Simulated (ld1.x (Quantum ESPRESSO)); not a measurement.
# A TM potential for Hg, from input to tests

Aim: build the potential from the settings below, then test how well it stands in for the atom: other configurations, scattering, ghost states and the plane-wave cutoff that it needs.

Program: ld1.x (Quantum ESPRESSO) 7.5. Reference atom: PBE, scalar-relativistic, spherical and spin-unpolarised. All values are calculated.

**1. The design**

Typed settings, in words:

| Item | Value |
| --- | --- |
| element | mercury (Hg, Z = 80) |
| type | norm-conserving Troullier–Martins (Kleinman–Bylander form) |
| frozen core | [Xe] 4f14 |
| valence charge | 12 |
| reference configuration | 5d10 6s2 6p0 |
| partial waves | 6s (bound): rc 2.25 bohr; 6p (bound, empty): rc 3.20 bohr; 5d (bound): rc 1.70 bohr |
| local potential | the d channel |
| core correction | Bessel-smoothed model core inside 1.25 bohr |

The nodes and maxima of the atom's own shells, from an earlier all-electron run, set the scale for the radii.

All-electron outer shells of the reference configuration (PBE, scalar-relativistic, ld1.x):

| shell | level (eV) | outermost node (bohr) | outermost maximum (bohr) |
| --- | --- | --- | --- |
| 4f | -95.89 | – | 0.37 |
| 5p | -66.52 | 0.51 | 0.93 |
| 5d | -9.86 | 0.55 | 1.17 |
| 6s | -6.82 | 1.08 | 2.21 |
| 6p | -1.05 | 1.28 | 3.34 |

**2. Generation**

The input, Hg.in:

```
 &input
   title='Hg', zed=80., rel=1, dft='PBE', iswitch=3,
   config='[Xe] 4f14 5d10 6s2 6p0',
   nld=3, rlderiv=3.50, eminld=-3.0, emaxld=5.0, deld=0.02
 /
 &inputp
   pseudotype=2, tm=.true., lloc=2,
   nlcc=.true., new_core_ps=.true., rcore=1.25,
   file_pseudopw='Hg.UPF', file_wfcaegen='ae.wfc', file_wfcncgen='nc.wfc', file_beta='beta', file_chi='chi'
 /
3
6S  1  0   2.00   0.00  2.25  2.25  0.0
6P  2  1   0.00   0.00  3.20  3.20  0.0
5D  3  2  10.00   0.00  1.70  1.70  0.0
 &test
   configts(1)='5d10 6s2 6p0'
 /
```

On the command line:

```bash
$ ld1.x < Hg.in > Hg.out
```

Output in Hg.out (without the banner and most projector matrices):

```text
     Program LD1 v.7.5
     --------------------------- All-electron run ----------------------------

     Hg
     scalar relativistic calculation

     atomic number is 80.00
     dft =PBE   lsd =0 sic =0 latt =0  beta=0.20 tr2=1.0E-14
     Exchange-correlation= PBE
                           (   1   4   3   4   0   0   0)
     mesh =1279 r(mesh) =  98.78773 a.u. xmin = -7.00 dx = 0.01250
     1 Ry =  13.60569312 eV, c = 137.03599908

     n l     nl                  e(Ry)          e(Ha)          e(eV)
     1 0     1S 1( 2.00)     -6114.2189     -3057.1094    -83188.1858
     2 0     2S 1( 2.00)     -1083.6157      -541.8078    -14743.3425
     2 1     2P 1( 6.00)      -934.2430      -467.1215    -12711.0234
     3 0     3S 1( 2.00)      -257.1447      -128.5723     -3498.6314
     3 1     3P 1( 6.00)      -213.9981      -106.9990     -2911.5919
     4 0     4S 1( 2.00)       -56.5392       -28.2696      -769.2548
     4 1     4P 1( 6.00)       -42.3970       -21.1985      -576.8407
     3 2     3D 1(10.00)      -168.6586       -84.3293     -2294.7168
     5 0     5S 1( 2.00)        -8.6862        -4.3431      -118.1816
     5 1     5P 1( 6.00)        -4.8888        -2.4444       -66.5152
     4 2     4D 1(10.00)       -25.6322       -12.8161      -348.7442
     4 3     4F 1(14.00)        -7.0476        -3.5238       -95.8877
     5 2     5D 1(10.00)        -0.7247        -0.3624        -9.8601
     6 0     6S 1( 2.00)        -0.5010        -0.2505        -6.8165
     6 1     6P 1( 0.00)        -0.0769        -0.0384        -1.0459

     final scf error:  8.0E-15 reached in  36 iterations

     Etot =  -39245.432733 Ry,  -19622.716367 Ha, -533961.314250 eV

     Ekin =   44069.436886 Ry,   22034.718443 Ha,  599595.234369 eV
     Encl =  -97785.010459 Ry,  -48892.505229 Ha,-1330432.844334 eV
     Eh   =   15210.777881 Ry,    7605.388940 Ha,  206953.176010 eV
     Exc  =    -740.637041 Ry,    -370.318520 Ha,  -10076.880295 eV

     normalization and overlap integrals

     s(1S/1S) =  1.000000  <r> =   0.0166  <r2> =    0.0004  r(max) =   0.0102
     s(2S/2S) =  1.000000  <r> =   0.0699  <r2> =    0.0058  r(max) =   0.0589
     s(2P/2P) =  1.000000  <r> =   0.0633  <r2> =    0.0049  r(max) =   0.0488
     s(3S/3S) =  1.000000  <r> =   0.1806  <r2> =    0.0373  r(max) =   0.1662
     s(3P/3P) =  1.000000  <r> =   0.1821  <r2> =    0.0385  r(max) =   0.1662
     s(4S/4S) =  1.000000  <r> =   0.3992  <r2> =    0.1798  r(max) =   0.3746
     s(4P/4P) =  1.000000  <r> =   0.4254  <r2> =    0.2057  r(max) =   0.3938
     s(3D/3D) =  1.000000  <r> =   0.1650  <r2> =    0.0319  r(max) =   0.1361
     s(5S/5S) =  1.000000  <r> =   0.9014  <r2> =    0.9114  r(max) =   0.8232
     s(5P/5P) =  1.000000  <r> =   1.0396  <r2> =    1.2223  r(max) =   0.9328
     s(4D/4D) =  1.000000  <r> =   0.4489  <r2> =    0.2327  r(max) =   0.4037
     s(4F/4F) =  1.000000  <r> =   0.4825  <r2> =    0.2810  r(max) =   0.3653
     s(5D/5D) =  1.000000  <r> =   1.4992  <r2> =    2.6878  r(max) =   1.1682
     s(6S/6S) =  1.000000  <r> =   2.6974  <r2> =    8.3850  r(max) =   2.2100
     s(6P/6P) =  1.000000  <r> =   4.5917  <r2> =   25.5296  r(max) =   3.3383

     ------------------------ End of All-electron run ------------------------

     --------------------- Generating NC pseudopotential ---------------------

      Generating local pot.: lloc=2, matching radius rcloc =   1.7000

      Computing core charge for nlcc:

       r > 1.26 : true rho core
      Core charge pseudized with two Bessel functions
      Integrated core pseudo-charge :  16.04

      Wfc   6S  rcut= 2.266  Using Troullier-Martins method

      Wfc   6P  rcut= 3.215  Using Troullier-Martins method

     ------------------- End of pseudopotential generation -------------------

     [... the all-electron block is printed once more ...]


     Computing logarithmic derivative in   3.48770
     Computing logarithmic derivative in   3.48770
     Computing the partial wave expansion
     R is outside the sphere for l=    0 j= 0.00
     R is outside the sphere for l=    1 j= 0.00
       no projector for channel:   2

     ---------------------- Testing the pseudopotential ----------------------

     Hg
     scalar relativistic calculation

     atomic number is 80.00   valence charge is 12.00
     dft =PBE   lsd =0 sic =0 latt =0  beta=0.20 tr2=1.0E-14
     mesh =1279 r(mesh) =  98.78773 xmin = -7.00 dx = 0.01250

     n l     nl             e AE (Ry)        e PS (Ry)    De AE-PS (Ry)
     3 2     5D   1(10.00)       -0.72470       -0.72471        0.00001
     1 0     6S   1( 2.00)       -0.50100       -0.50100        0.00000
     2 1     6P   1( 0.00)       -0.07687       -0.07687       -0.00000

     eps = 5.8E-15  iter = 11

     Etot =  -39245.432733 Ry,  -19622.716367 Ha, -533961.314250 eV
     Etotps =  -117.819209 Ry,     -58.909604 Ha,   -1603.011998 eV

     Ekin =      56.234558 Ry,      28.117279 Ha,     765.110136 eV
     Encl =    -202.337705 Ry,    -101.168853 Ha,   -2752.944727 eV
     Ehrt =      77.874406 Ry,      38.937203 Ha,    1059.535273 eV
     Ecxc =     -50.899921 Ry,     -25.449961 Ha,    -692.528712 eV
     (Ecc =     -33.774840 Ry,     -16.887420 Ha,    -459.530113 eV)
     Epseu=       1.309454 Ry,       0.654727 Ha,      17.816033 eV

     ---------------------- End of pseudopotential test ----------------------
```

Run time: 2 s. Hardware: 1 thread of Neoverse-V1, shared host. (Generation and the later configuration tests together.)

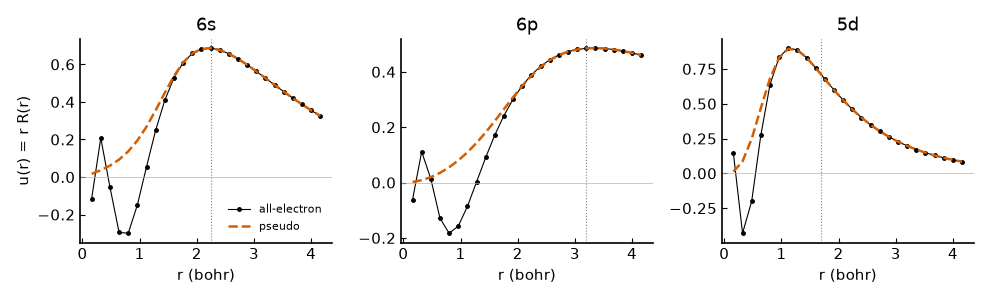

Bound waves of the atom and their pseudo partners (6s, 6p, 5d), with the matching radii dotted. The curves join 26 sampled radii, too few to resolve the innermost nodes.

(Continued in part 2 of 2.)
